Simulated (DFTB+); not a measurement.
Energy and gradient calculation, with input and output: GeHCl₂O

- system: GeHCl₂O, multiplicity 2
- method: GFN1-xTB, R-SCC, dispersion built in, COSMO solvent acetonitrile (DFTB+ 25.1)

The geometry comes from this level: GFN2-xTB.

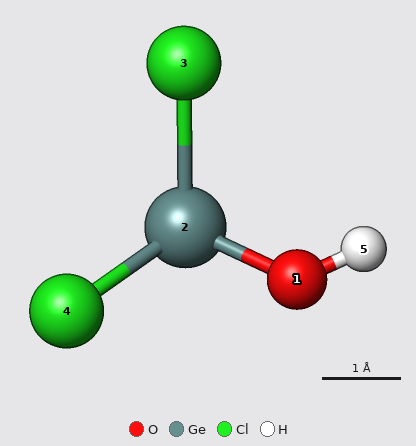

**Figure 1.** The structure (ball-and-stick view, seen on its broad side; atoms are numbered from 1 in the order of the input). Sticks mark near contacts. Bond lengths as drawn: Cl–Ge 2.17 to 2.22 Å, Ge–O 1.78 Å and H–O 0.95 Å.

The input (dftb_in.hsd):
```
Geometry = GenFormat {
  <<< "start.gen"
}

Hamiltonian = xTB {
  Method = "GFN1-xTB"
  Filling = Fermi {
    Temperature [Kelvin] = 300
  }
  SpinPolarisation = Colinear {
    UnpairedElectrons = 1
  }
  SpinConstants = {
    ShellResolvedSpin = No
    O = 0.0
    Ge = 0.0
    Cl = 0.0
    H = 0.0
  }
  Solvation = Cosmo {
    Solvent = fromName {
      "acetonitrile"
    }
    RadiiScaling = {
      O = 1.1
      Ge = 1.1
      Cl = 1.1
      H = 1.1
    }
    AngularGrid = 26
    FreeEnergyShift [kcal/mol] = 0.0
    Solver = DomainDecomposition {
      MaxMoment = 10
      Accuracy = 1e-08
    }
  }
}

Analysis = {
  PrintForces = Yes
}

Options = {
  WriteResultsTag = Yes
}

ParserOptions = {
  ParserVersion = 14
}
```

File start.gen:
```
5 C
O Ge Cl H
   1  1     -0.022730      1.210710     -0.220720
   2  2     -0.464880     -0.354620      0.510670
   3  3      1.462190     -1.436680      0.666170
   4  3     -1.620970     -1.188510     -1.125930
   5  4      0.646380      1.769100      0.169810
```

Run on 1 thread of Intel Xeon (Emerald Rapids), 144 GiB of memory available, shared host.

Run as:
```bash
dftb+ > output.log
```

Output:
```
|  DFTB+ development version (commit: a23bfb2)

Reading input file 'dftb_in.hsd'
Parser version: 14

--------------------------------------------------------------------------------

Processed input in HSD format written to 'dftb_pin.hsd'

Starting initialization...
--------------------------------------------------------------------------------
OpenMP threads:              1
Chosen random seed:          1987708125
Current stacksize:           unlimited
Mode:                        Static calculation
Self consistent charges:     Yes
SCC-tolerance:                 0.100000E-04
Max. scc iterations:                    100
Shell resolved Hubbard:      Yes
Spin polarisation:           Yes
Nr. of up electrons:            13.000000
Nr. of down electrons:          12.000000
Periodic boundaries:         No
Electronic solver:           Relatively robust
Mixer:                       Broyden mixer
Mixing parameter:                  0.200000
Nr. of chrg. vec. in memory:            100
Max. SCC-cycles:                        100
tblite library version:      0.3.0
-> parametrization:          GFN1-xTB
-> repulsion:                Yes
-> dispersion:               Yes
-> halogen bonding:          Yes
-> electrostatics:           Yes
   -> isotropic:             Yes
   -> anisotropic:           No
   -> third-order:           Yes
Electronic temperature:              0.950045E-03 H      0.258520E-01 eV
Initial charges:             Set automatically (system chrg:   0.000E+00)
Included shells:             O:  s, p
                            Ge:  s, p, d
                            Cl:  s, p, d
                             H:  s, s2
Solvation:                   conductor like screening model
Dielectric constant:           3.750000E+01
Free energy shift:             0.000000E+00 H      0.000000E+00 eV
Grid points:                   1.300000E+02 total            26 per atom
Solver:                      domain decomposition
SASA model:                  No
Solvated fields rescaled:    Yes
Spin coupling constants:     O   1(s)-1(s):   0.000000E+00
                             O   1(s)-2(p):   0.000000E+00
                             O   2(p)-1(s):   0.000000E+00
                             O   2(p)-2(p):   0.000000E+00
                             Ge  1(s)-1(s):   0.000000E+00
                             Ge  1(s)-2(p):   0.000000E+00
                             Ge  1(s)-3(d):   0.000000E+00
                             Ge  2(p)-1(s):   0.000000E+00
                             Ge  2(p)-2(p):   0.000000E+00
                             Ge  2(p)-3(d):   0.000000E+00
                             Ge  3(d)-1(s):   0.000000E+00
                             Ge  3(d)-2(p):   0.000000E+00
                             Ge  3(d)-3(d):   0.000000E+00
                             Cl  1(s)-1(s):   0.000000E+00
                             Cl  1(s)-2(p):   0.000000E+00
                             Cl  1(s)-3(d):   0.000000E+00
                             Cl  2(p)-1(s):   0.000000E+00
                             Cl  2(p)-2(p):   0.000000E+00
                             Cl  2(p)-3(d):   0.000000E+00
                             Cl  3(d)-1(s):   0.000000E+00
                             Cl  3(d)-2(p):   0.000000E+00
                             Cl  3(d)-3(d):   0.000000E+00
                             H   1(s)-1(s):   0.000000E+00
                             H   1(s)-2(s):   0.000000E+00
                             H   2(s)-1(s):   0.000000E+00
                             H   2(s)-2(s):   0.000000E+00
Extra options:
                             Mulliken analysis
                             Force calculation
Force type                   original

--------------------------------------------------------------------------------

***  Geometry step: 0

 iSCC Total electronic   Diff electronic      SCC error
    1   -0.15213258E+02    0.00000000E+00    0.76855603E+00
    2   -0.44911499E+02   -0.15213258E+02    0.38360988E+01
    3   -0.13694836E+02   -0.29698240E+02    0.99259378E+00
    4   -0.14284633E+02    0.31216663E+02    0.77477540E+00
    5   -0.15296327E+02   -0.58979730E+00    0.44185371E+00
    6   -0.15265666E+02   -0.10116935E+01    0.43616038E+00
    7   -0.14898912E+02    0.30660852E-01    0.66799824E+00
    8   -0.14992872E+02    0.36675440E+00    0.55212816E+00
    9   -0.15276586E+02   -0.93960529E-01    0.36005405E+00
   10   -0.14961455E+02   -0.28371393E+00    0.61096624E+00
   11   -0.15439024E+02    0.31513094E+00    0.17851548E+00
   12   -0.15500390E+02   -0.47756904E+00    0.86133411E-01
   13   -0.15519828E+02   -0.61365504E-01    0.23495267E-01
   14   -0.15519576E+02   -0.19438354E-01    0.25938062E-01
   15   -0.15519634E+02    0.25166984E-03    0.22880707E-01
   16   -0.15519808E+02   -0.57692864E-04    0.17006366E-01
   17   -0.15519916E+02   -0.17434132E-03    0.10216879E-01
   18   -0.15519982E+02   -0.10712402E-03    0.59946894E-02
   19   -0.15520019E+02   -0.66626877E-04    0.31488956E-02
   20   -0.15520031E+02   -0.36915651E-04    0.15978724E-02
   21   -0.15520034E+02   -0.12373547E-04    0.11154908E-02
   22   -0.15520037E+02   -0.27675017E-05    0.26108736E-03
   23   -0.15520037E+02   -0.25027911E-05    0.11962271E-03
   24   -0.15520037E+02   -0.14883495E-06    0.50935162E-04
   25   -0.15520037E+02   -0.43293813E-08    0.21068804E-04
   26   -0.15520037E+02   -0.16560673E-08    0.17494047E-04
   27   -0.15520037E+02   -0.23760194E-09    0.14321508E-05

Total Energy:                      -15.4903186139 H         -421.5130 eV
Extrapolated to 0K:                -15.4903186139 H         -421.5130 eV
Total Mermin free energy:          -15.4903186139 H         -421.5130 eV
Force related energy:              -15.4903186139 H         -421.5130 eV

Cavity information written to dftbp.cosmo

--------------------------------------------------------------------------------
--------------------------------------------------------------------------------
SCC                                    +       0.09 ( 94.1%)       0.10 ( 94.2%)
--------------------------------------------------------------------------------
Missing                                +       0.01 (  5.9%)       0.01 (  5.8%)
Total                                  =       0.09 (100.0%)       0.10 (100.0%)
--------------------------------------------------------------------------------
```

Key numbers:

| quantity | value |
| --- | --- |
| outcome | converged |
| total energy | −15.490319 hartree |
| solvation energy | −0.011916 hartree |
| basis functions | 33 |
| largest force | 0.427 eV/Å |
| dipole moment | 5.91 D |
| peak memory | 0.071 GiB |

Remarks:

Settings chosen away from the usual ones: angular_grid. These settings are looser than, or depart from, a standard set-up, so the numbers are not reference values for this system. Further notes kept with the run: no spin polarisation.

The DFTB+ run behind this (5 atoms in its input) took 0.14 s (wall time) on one thread of Intel Xeon Platinum 8559C (Emerald Rapids). The machine was shared with other jobs.
